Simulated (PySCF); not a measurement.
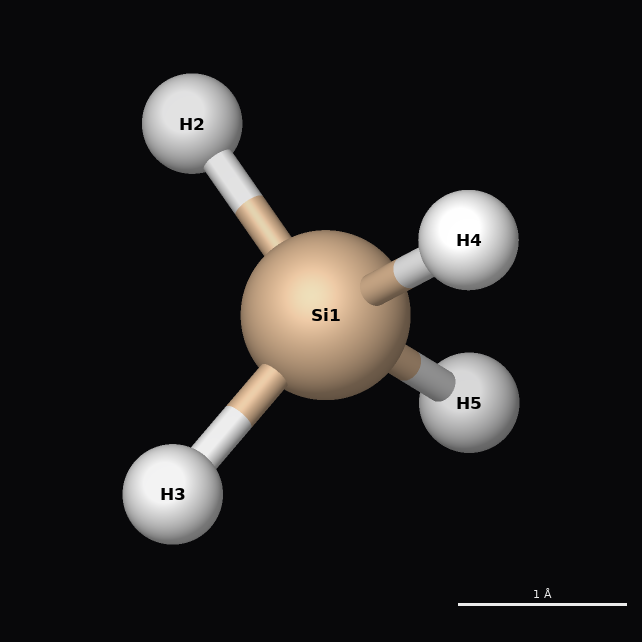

Orthographic view with a scale bar. Computed geometry: PBE0-D4/def2-TZVP optimisation. No frequency run is at hand to confirm it as a minimum.

Give an XYZ file in the frame of the picture: x to the right, y up, z towards the viewer, origin at the mean of the atomic positions.

```xyz
5
SiH4
Si   0.00   0.00   0.00
H   -0.80   1.15  -0.50
H   -0.91  -1.07   0.47
H    0.85   0.45   1.13
H    0.86  -0.52  -1.09
```

Time and hardware: the PBE0-D4/def2-TZVP relaxation behind this (5 atoms in its input) needed 5.5 s (wall time) on 4 threads of Arm Neoverse V1. The host was shared with other jobs, which can slow a run.
